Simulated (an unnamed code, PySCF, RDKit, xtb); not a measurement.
# [AlSiPH6]+: from the formula to a structure

Task: start from the formula [AlSiPH6]+ (charge +1, odd number of electrons), draw up candidate structures, narrow them down in stages, and characterise the one that lies lowest at 298.15 K.

The funnel: GFN2-xTB relaxations, single points with a density functional, relaxations at PBE0-D3(BJ)/def2-SVP, harmonic vibrations, and a last energy at a higher level. All values are calculated.

6 further runs of the same task are left out: 6 set aside as unsound or not needed.

### 1 Drawing up candidates

A program enumerates the bonding patterns with one Lewis structure each (two rings at most, one unusual centre or charged pair), with their diastereomers. O–O, O–halogen and N–halogen bonds and N–N–N chains are not drawn. That gives 6 candidates.

```
label               SMILES     spin
 c215  [AlH2][P@H2+][SiH2]  doublet
 c465   [SiH2][AlH][P@H3+]  doublet
 c498   [AlH][SiH2][P@H3+]  doublet
 c523    [SiH3][Al][P@H3+]  doublet
 c673   [AlH][P@H2+][SiH3]  doublet
 c933   [AlH2][SiH][P@H3+]  doublet
```

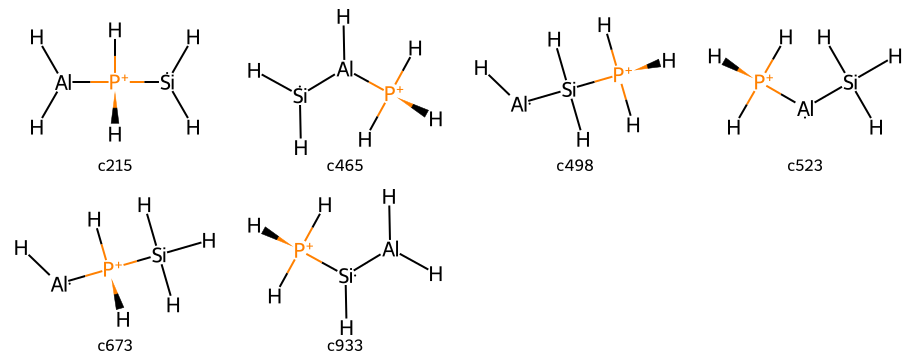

Structural formulas of the candidates.

Candidates are built by distance geometry, with a force field where one applies, in up to four conformers (letters a to d). 6 starts with atoms placed at random are added, to find patterns that the rules miss.

### 2 Search with GFN2-xTB

All 18 starts are relaxed the same way. One of them, c523b (enumerated, embedded by distance geometry and UFF), in full:

Contents of start.xyz:

```xyz
9
c523b
Al    -0.555263    -0.334558     0.330000
P     -2.857468    -0.066373    -0.041458
Si     0.683626    -1.368945     1.825661
H      1.647367    -0.291980     2.472939
H      1.343155    -2.551039     1.634650
H     -0.628481    -1.758938     2.980282
H     -3.066934    -1.148676    -1.241791
H     -2.891644     1.003958    -0.321352
H     -3.236896    -0.770718     0.833316
```

Run with:

```console
$ xtb start.xyz --gfn 2 --opt --chrg 1 --uhf 1
```

Log (excerpt; [...] marks lines left out):

```text
* xtb version 6.7.1
[...]
          :  # basis functions                  36          :
[...]
          :  # electrons                        17          :
[...]
          :  Hamiltonian                  GFN2-xTB          :
[...]
          :  net charge                          1          :
          :  unpaired electrons                  1          :
[...]
   *** convergence criteria satisfied after 18 iterations ***
[...]
   *** GEOMETRY OPTIMIZATION CONVERGED AFTER 47 ITERATIONS ***
[...]
   *** convergence criteria satisfied after 3 iterations ***
[...]
         ::                     SUMMARY                     ::
         :::::::::::::::::::::::::::::::::::::::::::::::::::::
         :: total energy              -7.877940568778 Eh    ::
         :: gradient norm              0.002103598271 Eh/a0 ::
         :: HOMO-LUMO gap              1.664990378625 eV    ::
         ::.................................................::
         :: SCC energy                -7.937067393215 Eh    ::
         :: -> isotropic ES            0.103480565965 Eh    ::
         :: -> anisotropic ES         -0.013605633493 Eh    ::
         :: -> anisotropic XC          0.002065646203 Eh    ::
         :: -> dispersion             -0.004545285063 Eh    ::
         :: repulsion energy           0.059126824437 Eh    ::
         :: add. restraining           0.000000000000 Eh    ::
         :: total charge               1.000000000000 e     ::
         :::::::::::::::::::::::::::::::::::::::::::::::::::::
[...]
         9        1.0000           -0.4814697             -13.1015 (HOMO)
        10                         -0.4202824             -11.4365 (LUMO)
[...]
          | TOTAL ENERGY               -7.877940568778 Eh   |
          | GRADIENT NORM               0.002103598271 Eh/α |
          | HOMO-LUMO GAP               1.664990378625 eV   |
           -------------------------------------------------
[...]
```

### 3 Distinct minima at GFN2-xTB

18 of the 18 relaxations converged; 4 ended on a minimum already found. 14 distinct structures remain:

| label | start | SMILES after | spin | energy (kcal/mol) | note |
| --- | --- | --- | --- | --- | --- |
| c600 | random | [SiH][AlH2][PH3] ‡ | doublet | 0.0 |  |
| c673b | drawn | [AlH][P@H2+][SiH3] | doublet | 2.2 |  |
| c215a | drawn | [AlH2][P@H2+][SiH2] | doublet | 3.6 |  |
| c465b | drawn | [SiH2][AlH][P@H3+] | doublet | 5.1 |  |
| c152 | random | [SiH2][AlH2][PH2] ‡ | doublet | 5.8 |  |
| c498b | drawn | [SiH2][AlH][P@H3+] | doublet | 6.1 | bonds changed |
| c498a | drawn | [SiH2][AlH][P@H3+] | doublet | 6.3 | bonds changed |
| c933a | drawn | [AlH2][SiH][P@H3+] | doublet | 7.0 |  |
| c388 | random | [AlH3][SiH][PH2] ‡ | doublet | 10.1 |  |
| c523b | drawn | [SiH3][Al][P@H3+] | doublet | 20.1 |  |
| c624 | random | [H][H].[SiH2][Al][PH2] ‡ | doublet | 21.3 | fell apart |
| c523a | drawn | [SiH3][Al][P@H3+] | doublet | 21.3 |  |
| c174 | random | [H][H].[SiH2][AlH][PH] ‡ | doublet | 26.1 | fell apart |
| c398 | random | [AlH3][Si][PH].[H][H] ‡ | doublet | 28.4 | loosely bound |

‡ marks the bonded skeleton alone, with all bonds drawn single: no Lewis structure was assigned that passes a check against the bond lengths.

GFN2-xTB has no spin polarisation, so it can't rank spin states and is rough for open shells.

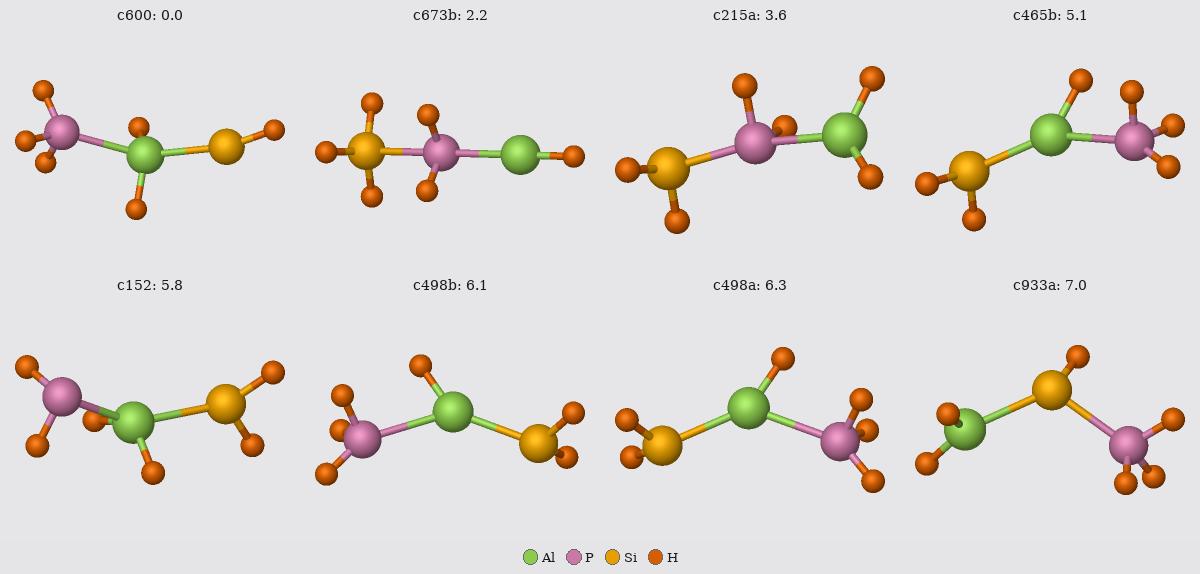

The 8 lowest minima that did not fall apart, with their GFN2-xTB energies in kcal/mol.

### 4 Screening with a density functional

A choice of the minima (the low ones first, few conformers of a pattern, up to a cap) and the lowest that fell apart get a single point at r2SCAN-D4/def2-SVP on the tight-binding geometry, and one at HF/STO-3G for comparison. Within 25 kcal/mol but not screened, among others: c498a. The first, c600:

Contents of input.yaml:

```yaml
crystal:
  periodic: [false, false, false]
  atoms:
    - {symbol: Al, position_ang: [-0.273499, -0.542199, -0.899089]}
    - {symbol: P, position_ang: [0.765123, 1.695368, -0.969209]}
    - {symbol: Si, position_ang: [-2.046371, -1.784907, 0.323745]}
    - {symbol: H, position_ang: [1.422514, 1.377727, -2.153223]}
    - {symbol: H, position_ang: [-2.870218, -2.532525, 1.313106]}
    - {symbol: H, position_ang: [1.165284, -1.080353, -0.615753]}
    - {symbol: H, position_ang: [0.464166, 3.009664, -1.283058]}
    - {symbol: H, position_ang: [1.903863, 1.953656, -0.221899]}
    - {symbol: H, position_ang: [-0.931283, -0.400361, -2.299460]}
basis:
  gaussian: {orbitals: def2-SVP}
scf: {lower_state_search: "off"}
total_charge: 1
output: {orbitals: {seedname: orbitals}}
hamiltonian: {xc: r2scan, dispersion: d4}
magnetization: {spin_polarized: true, initial_magnetization: 1}
```

Run with:

```console
$ dft run input.yaml --threads 2 --pin off --max-ram 4350MiB --events-out events.jsonl --progress --plain --runs-dir runs
```

Log (excerpt; [...] marks lines left out):

```text
Warning: RAYON_NUM_THREADS=2 ignored (pool sized by the plan → 2); use --threads N
Functional definition: r2SCAN
  name "r2SCAN"
[...]
944 factors; their error is unknown
[...]
mean field -23841.03726401 eV, -876.1419594168 hartree, gradient 3.0e-6 eV, S^2 0.758957; 0 other end points of the search recorded, 0 dependent functions left out
reference -23841.03727771 eV, -876.1419599202 hartree; 24, 23 occupied and 60, 61 virtual orbitals, 944 factors
Total energy: -23841.07558662 eV, -876.1433677467 hartree
Checks for a lower state left out: stability, starts, cluster_reference, orbital_swaps, neighbouring_geometries, increment
```

It took 4.2 s on 2 threads of Intel Xeon Platinum 8259CL at 2.50GHz (Skylake/Cascade Lake), shared host; peak memory 0.13 GiB.

Relative energies in kcal/mol, each column from its lowest structure that stays in one piece:

```
label                    SMILES     spin  GFN2-xTB  HF/STO-3G  r2SCAN-D4/def2-SVP
c523a         [SiH3][Al][P@H3+]  doublet      21.3        2.9                 0.0
c523b         [SiH3][Al][P@H3+]  doublet      20.1        4.8                 0.2
c215a       [AlH2][P@H2+][SiH2]  doublet       3.6        0.0                 5.9
c498b        [SiH2][AlH][P@H3+]  doublet       6.1       14.2                 6.2
c465b        [SiH2][AlH][P@H3+]  doublet       5.1       15.0                 7.0
c673b        [AlH][P@H2+][SiH3]  doublet       2.2       20.3                 9.3
c933a        [AlH2][SiH][P@H3+]  doublet       7.0       14.8                12.5
 c624  [H][H].[SiH2][Al][PH2] ‡  doublet      21.3       46.0                23.5
 c600        [SiH][AlH2][PH3] ‡  doublet       0.0       38.7                36.7
 c388        [AlH3][SiH][PH2] ‡  doublet      10.1       64.7                38.4
 c152       [SiH2][AlH2][PH2] ‡  doublet       5.8       39.1                39.6
```

‡ marks the bonded skeleton alone, with all bonds drawn single: no Lewis structure was assigned that passes a check against the bond lengths.

Measured from c523a, GFN2-xTB misplaces c600 by 58 kcal/mol against r2SCAN-D4/def2-SVP, so minima dropped on its energies alone could hide the lowest isomer.

### 5 Patterns that tight binding lost

Some ordinary bonding patterns rearranged or fell apart under GFN2-xTB. Their starts are relaxed at r2SCAN-D4/def2-SVP instead (label ending in r). The first, c498ar:

Contents of input.yaml:

```yaml
crystal:
  periodic: [false, false, false]
  atoms:
    - {symbol: Al, position_ang: [0.006785, 0.263293, 2.952358]}
    - {symbol: P, position_ang: [-2.074186, -0.827938, 0.061440]}
    - {symbol: Si, position_ang: [-0.382134, -1.379324, 1.277250]}
    - {symbol: H, position_ang: [0.282865, 1.777049, 2.494077]}
    - {symbol: H, position_ang: [0.808736, -1.503851, 0.421802]}
    - {symbol: H, position_ang: [-0.606806, -2.690448, 1.966509]}
    - {symbol: H, position_ang: [-2.271637, -1.773985, -0.883788]}
    - {symbol: H, position_ang: [-1.784421, 0.409193, -0.534872]}
    - {symbol: H, position_ang: [-3.213840, -0.674570, 0.847302]}
basis:
  gaussian:
    orbitals: def2-SVP
total_charge: 1
magnetization:
  spin_polarized: true
  initial_magnetization: 1
hamiltonian:
  xc: {name: r2SCAN}
  dispersion: d4
relax:
  f_tol: 0.01
output: {orbitals: {seedname: orbitals}}
```

Run with:

```console
$ dft run input.yaml --threads 2 --pin off --max-ram 4350MiB --events-out events.jsonl --progress --plain --runs-dir runs
```

Log (excerpt; [...] marks lines left out):

```text
Warning: RAYON_NUM_THREADS=2 ignored (pool sized by the plan → 2); use --threads N
[...]
[... 2 set-up lines as earlier in the session ...]
[...]
944 factors; their error is unknown
[...]
mean field -23842.17181536 eV, -876.1836534102 hartree, gradient 5.4e-5 eV, S^2 0.753083; 0 other end points of the search recorded, 0 dependent functions left out
[...]
reference -23842.17183016 eV, -876.1836539538 hartree; 24, 23 occupied and 60, 61 virtual orbitals, 944 factors
[...]
Atom 4 at     0.775048    -1.747744     0.284933 Å, force     0.007545    -0.002850    -0.004946 eV/Å
Atom 5 at    -0.730871    -2.612451     1.989035 Å, force     0.000437    -0.004780     0.003553 eV/Å
Atom 6 at    -2.476754    -1.828650    -0.894474 Å, force     0.001836     0.000149     0.001945 eV/Å
Atom 7 at    -1.792156     0.285439    -0.798778 Å, force    -0.002429    -0.002209     0.001173 eV/Å
Atom 8 at    -3.165938    -0.505160     0.755033 Å, force     0.001842    -0.000084    -0.003035 eV/Å
Dipole moment:    -0.322411     0.080294    -0.243993 e Å
```

Run time: 65 s. Hardware: 2 threads of Intel Xeon Platinum 8259CL at 2.50GHz (Skylake/Cascade Lake), shared host; peak memory 0.23 GiB.

Energies at r2SCAN-D4/def2-SVP after that relaxation, from the lowest structure of the screen (which was not relaxed at this level):

```csv
label,SMILES,spin,energy (kcal/mol)
c498ar,[AlH][SiH2][P@H3+],doublet,-4.4
```

### 6 Relaxing the best candidates

6 candidates are relaxed at PBE0-D3(BJ)/def2-SVP (chosen among the lowest in one piece). The first, c498ar:

Contents of input.yaml:

```yaml
basis:
  gaussian:
    orbitals: def2-SVP
crystal:
  periodic: [false, false, false]
  atoms:
    - symbol: Al
      position_ang: [0.574244, 0.426190, 2.946744]
    - symbol: P
      position_ang: [-2.010103, -0.847975, 0.017167]
    - symbol: Si
      position_ang: [-0.183463, -1.370198, 1.366113]
    - symbol: H
      position_ang: [-0.224645, 1.799969, 2.936306]
    - symbol: H
      position_ang: [0.775048, -1.747744, 0.284933]
    - symbol: H
      position_ang: [-0.730871, -2.612451, 1.989035]
    - symbol: H
      position_ang: [-2.476754, -1.828650, -0.894474]
    - symbol: H
      position_ang: [-1.792156, 0.285439, -0.798778]
    - symbol: H
      position_ang: [-3.165938, -0.505160, 0.755033]
total_charge: 1
magnetization:
  spin_polarized: true
  initial_magnetization: 1
hamiltonian:
  xc: pbe0
  dispersion: d3bj
relax:
  f_tol: 0.003
```

Run with:

```console
$ dft run input.yaml --threads 2 --pin off --max-ram 4350MiB --events-out events.jsonl --progress --plain --runs-dir runs
```

Log (excerpt; [...] marks lines left out):

```text
Warning: RAYON_NUM_THREADS=2 ignored (pool sized by the plan → 2); use --threads N
[...]
Functional definition: PBE0
  name "PBE0"
[...]
853 factors; integrals over basis functions are off by at most 1.7e-4 eV
[...]
mean field -23834.98041647 eV, -875.9193743754 hartree, gradient 4.4e-5 eV, S^2 0.753507; 0 other end points of the search recorded, 0 dependent functions left out
[...]
Atom 4 at     0.775299    -1.758897     0.275027 Å, force     0.000227    -0.000357     0.000312 eV/Å
Atom 5 at    -0.734145    -2.625599     1.983386 Å, force     0.000469    -0.000251     0.000032 eV/Å
Atom 6 at    -2.466473    -1.815176    -0.877562 Å, force     0.000218    -0.000112     0.000165 eV/Å
Atom 7 at    -1.774492     0.299430    -0.778385 Å, force    -0.000254    -0.000179     0.000133 eV/Å
Atom 8 at    -3.149608    -0.490990     0.777764 Å, force     0.000123     0.000096    -0.000337 eV/Å
Dipole moment:    -0.334530     0.074179    -0.257897 e Å
```

Wall time 36 s (2 threads of Intel Xeon Platinum 8259CL at 2.50GHz (Skylake/Cascade Lake), shared host); peak memory 0.25 GiB.

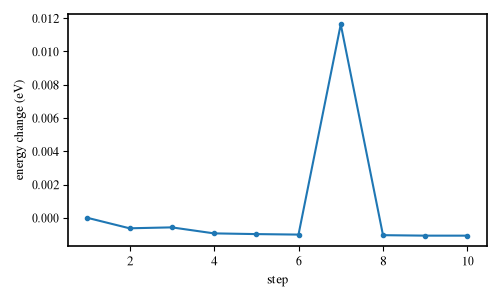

Energy along the run, all evaluated steps.

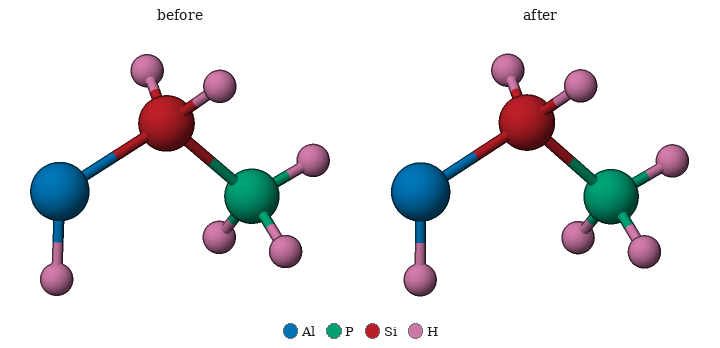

Before and after, at one scale.

After the run. Bond lengths: Al1–Si3 2.513 Å, P2–Si3 2.325 Å, Al1–H4 1.592 Å, Si3–H5 1.494 Å, Si3–H6 1.494 Å, P2–H7 1.416 Å, P2–H8 1.412 Å, P2–H9 1.412 Å. Some angles: Al1–Si3–P2 114.7°, Al1–Si3–H5 116.7°, Al1–Si3–H6 116.7°, P2–Si3–H5 98.1°, P2–Si3–H6 98.1°, Si3–Al1–H4 116.2°, Si3–P2–H7 117.5°, Si3–P2–H8 113.2°, Si3–P2–H9 113.2°, H5–Si3–H6 109.5°.

(Part 1 of 3 ends here.)
